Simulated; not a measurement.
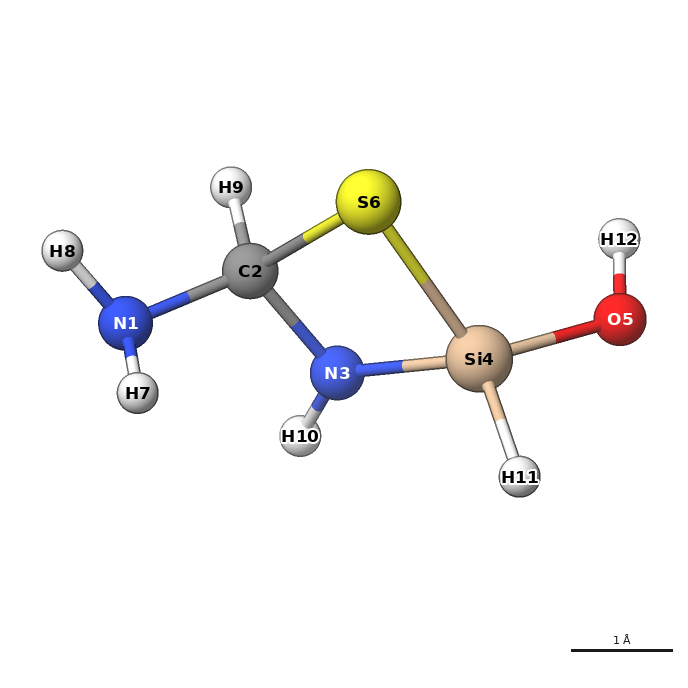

The atoms are numbered. Computed geometry: PBE0-D4/def2-TZVP optimisation. No frequency run is at hand to confirm it as a minimum.

List the bonds and their lengths.

```csv
bond,length (Å),order
N1–C2,1.413,single
N1–H7,1.013,single
N1–H8,1.011,single
C2–N3,1.437,single
C2–S6,1.914,single
C2–H9,1.094,single
N3–Si4,1.709,single
N3–H10,1.006,single
Si4–O5,1.636,single
Si4–S6,2.123,single
Si4–H11,1.478,single
O5–H12,0.960,single
```

Cost: the PBE0-D4/def2-TZVP relaxation behind this took 23 s (wall time) on one NVIDIA H100 GPU, with 2 threads of AMD EPYC 7R13. Shared host and GPU; development build.
